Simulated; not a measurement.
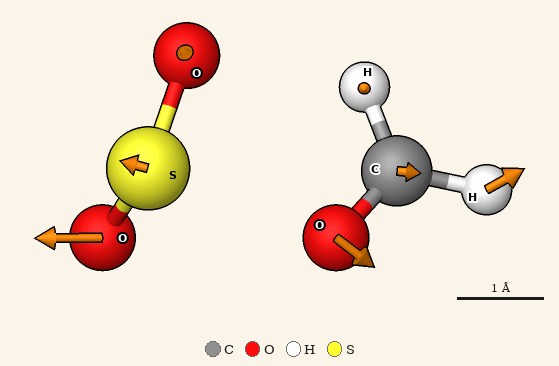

This is a relaxation of CH$_{2}$O$_{3}$S (coarse preliminary run). The starting structure is drawn; orange arrows show the displacements, 3 times their true length. The two geometries are superimposed by the best rigid fit.

A ball-and-stick model, seen face on.

The calculation used an electronic-structure code, RKS PBE-D4/def2-SVP. (force threshold 0.03 eV/Å; at most 250 steps)

Question: Atoms of which element are displaced furthest, and by how much?

Answer: Oxygen: up to 0.27 Å, against 0.18 Å for hydrogen.

Question: What did the optimiser do to the structure, and how much energy did it gain?

Answer: An O atom moves most after the best rigid fit: 0.27 Å. Largest moves by element: O 0.27 Å, H 0.18 Å, S 0.12 Å, C 0.10 Å. Some distances before and after: O–S 2.338 → 2.642 Å, O–S 1.445 → 1.495 Å, C–H 1.093 → 1.125 Å, C–O 1.200 → 1.215 Å. Among the angles between lasting bonds that change: O–S–O 115.2° → 117.3°. Over 6 accepted moves (8 points after the start) the energy falls by 28.7 kJ/mol. Largest force component: 2.9 eV/Å at the start, 0.017 eV/Å at the end. The line search rejected the trial steps at points 2, 7 of the run, counted from 0.

The run behind this (7 atoms in its input) took 7 s of wall time on 4 threads of Arm Neoverse V1. The command was `dft run in.yaml --threads 4 --pin off --events-out ev --progress --plain --max-ram 9574MiB`. The host was shared with other jobs. The program was a development build.
